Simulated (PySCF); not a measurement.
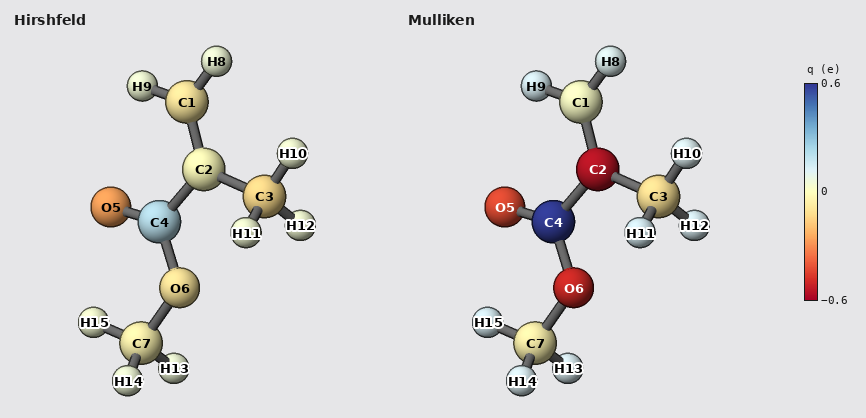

Atomic charges of one calculation by 2 schemes, on one colour scale. The geometry was computed by an optimisation with GFN2-xTB. No frequency run is at hand to confirm it as a minimum. Method: PBE0/pcSseg-1 (PySCF 2.14.0).

### Which scheme gives the most polar picture (largest mean size of the charges)?

The Mulliken charges are the largest in size here.

### On which atom do the schemes disagree most?

On C2 (from −0.54 to −0.01 e).

List the charges (e), one line for each set of equivalent atoms. Atoms whose distances differ by more than 0.02 Å in this geometry are listed apart.

```
atom  Hirshfeld  Mulliken
  C1      −0.08      0.01
  C2      −0.01     −0.54
  C3      −0.13     −0.10
  C4       0.20      0.59
  O5      −0.26     −0.42
  O6      −0.09     −0.49
  C7      −0.04     −0.04
  H8       0.05      0.11
  H9       0.05      0.13
 H10       0.05      0.11
 H11       0.04      0.13
 H12       0.04      0.13
 H13       0.05      0.12
 H14       0.05      0.12
 H15       0.04      0.14
```

The PBE0/pcSseg-1 NMR shielding run behind this (15 atoms in its input) took 31 s on one thread (processor not recorded).
